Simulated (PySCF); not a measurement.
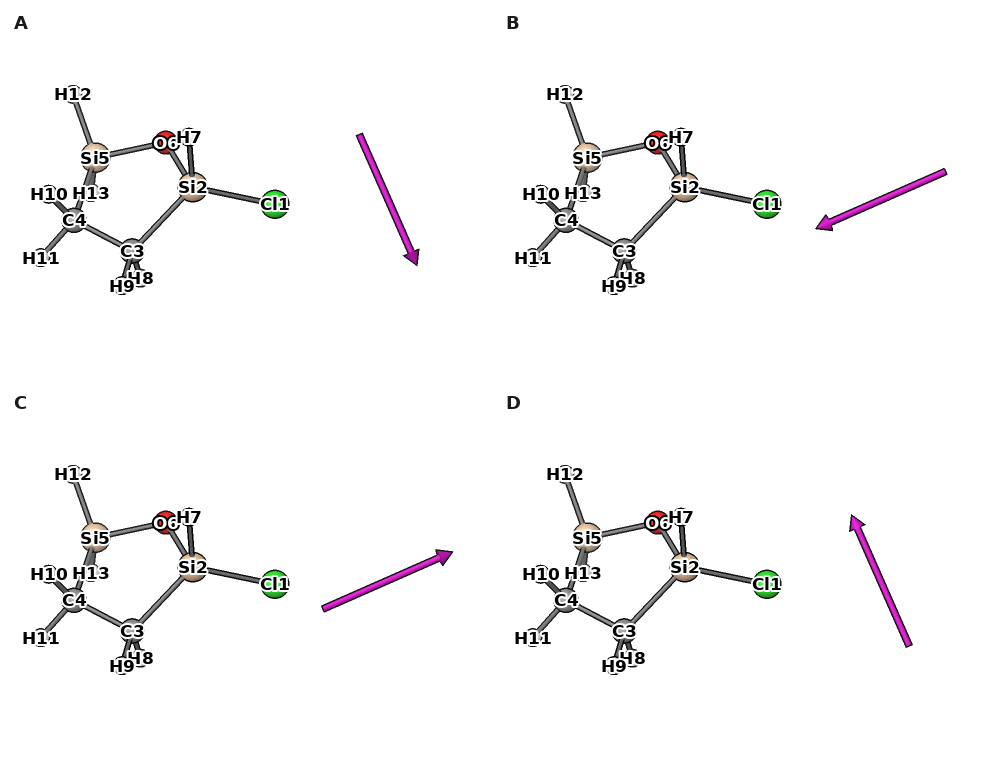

The same molecule four times, each with an arrow. Geometry: a frame of a GFN2-xTB molecular-dynamics simulation, not a minimum. Level of theory: PBE0/pcSseg-1, gas phase (PySCF 2.14.0).

Question: Which arrow points along the dipole moment, from the negative to the positive end?

Answer: B. The dipole moment is 2.88 D; it points from the side of Cl1 to the side of H11 (the outermost atoms at the two ends).

Timing: the PBE0/pcSseg-1 NMR shielding run behind this (13 atoms in its input) took 46 s (wall time) on one thread (processor not recorded).
